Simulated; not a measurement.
# KAl: one candidate of a structure search

Aim: relax a trial structure of KAl and see where it ends.

Method: DFT PBE, scalar-relativistic, plane waves, PAW.

### Step 1. The system as given

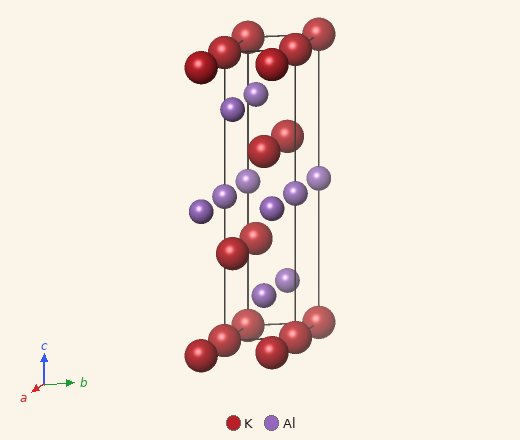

The starting structure, seen slightly off an axis (potassium red, aluminium purple). 2×1×1 cells are drawn. Atoms on the faces are drawn again on the opposite ones. The cell drawn here is the conventional one.

As a file:

```cif
data_structure
_symmetry_space_group_name_H-M 'P 1'
_symmetry_Int_Tables_number 1
_cell_length_a 6.1603
_cell_length_b 6.1603
_cell_length_c 6.1603
_cell_angle_alpha 39.457
_cell_angle_beta 39.457
_cell_angle_gamma 39.457
_cell_volume 84.98
loop_
_atom_site_label
_atom_site_type_symbol
_atom_site_fract_x
_atom_site_fract_y
_atom_site_fract_z
_atom_site_occupancy
K1 K 0.00000 0.00000 0.00000 1
Al1 Al 0.50000 0.50000 0.50000 1
```

A structure generator made this guess: close-packed layers stacked AB|C (R-3m, No. 166). Lengths come from tabulated atomic sizes and are only a guess.

### Step 2. A first look at the guess

The input, input.yaml:

```yaml
crystal:
  lattice:
    - [2.07950364, 1.20060199, 5.67301675]
    - [-2.07950364, 1.20060199, 5.67301675]
    - [0.0, -2.40120397, 5.67301675]
  atoms:
    - { symbol: K, position: [0.0, 0.0, 0.0] }
    - { symbol: Al, position: [0.5, 0.5, 0.5] }
basis:
  ecutwfc: 420
kpoints:
  mp_grid: { grid: [6, 6, 6] }
hamiltonian:
  xc: pbe
scf:
  occupations: { method: gaussian, width: 0.1 }
  lower_state_search: "off"
output:
  forces: true
  stress: true
  eigenvalues: true
```

On the command line:

```
$ dft run input.yaml --threads 1 --pin off --max-ram 2560MiB --backend cpu --events-out ev --progress --plain --runs-dir out
```

What it wrote, cut to the lines that bear on the results:

```text
Warning: RAYON_NUM_THREADS=1 ignored (pool sized by the plan → 1); use --threads N
[...]
Pseudopotentials: kind: paw
Pseudopotential: K, paw, valence charge 9, recommended cutoff 420 eV (normal), K.paw
Pseudopotential: Al, paw, valence charge 3, recommended cutoff 420 eV (normal), Al.paw
Functional definition: PBE
[...]
Crystal: 2 atoms, lattice volume = 84.981 Å³
Basis set: ecut = 420 eV, 1639 PW (Γ), FFT grids on a1−a3, a2−a3, a3, exchange–correlation on 60×60×90 points (8 copies of the dense FFT grid, shifted against one another)
Bands: 10, of which v1, the nominal top of the filled ones, is band 6 counted from 1 (5 counted from 0)
Symmetry: 12 space group operations
[...]
SCF converged after 7 iterations
Free energy (F): -2073.960018 eV
[...]
E sigma→0 (E₀):  -2073.954762 eV
Entropy (-TS):   -0.010512 eV (-5.256 meV/atom)
Fermi energy:    2.591596 eV
[...]
--- Forces (eV/Å), atoms counted from 1 ---
  atom   1  K     -0.00000000     0.00000000     0.00000000
  atom   2  Al     0.00000000     0.00000000    -0.00000000
[...]
--- Stress (GPa, compression-positive) ---
       -1.990311      -0.000000       0.000000
       -0.000000      -1.990311       0.000000
        0.000000       0.000000      -0.342631
  P = ⅓ Tr σ = -1.4411 GPa (-14.411 kbar)
--- Band table (eV; the first three rows and the last of 32) ---
  k-point 0: bands = ["-28.6678", "-12.1288", "-12.1157", "-12.1157", "-2.8076", "2.6234", "3.5370", "6.6151", "6.6151", "7.6512"]
[...]
```

It took 4.3 s on 1 thread of Intel Xeon at 2.50GHz (Skylake/Cascade Lake), shared host; peak memory 0.34 GiB.

From the probe: pressure -1.4 GPa, largest force 0.00 eV/Å, gap on this mesh none (metal). The relaxation goes to the converged mesh at once.

[end of part 1 of 3]
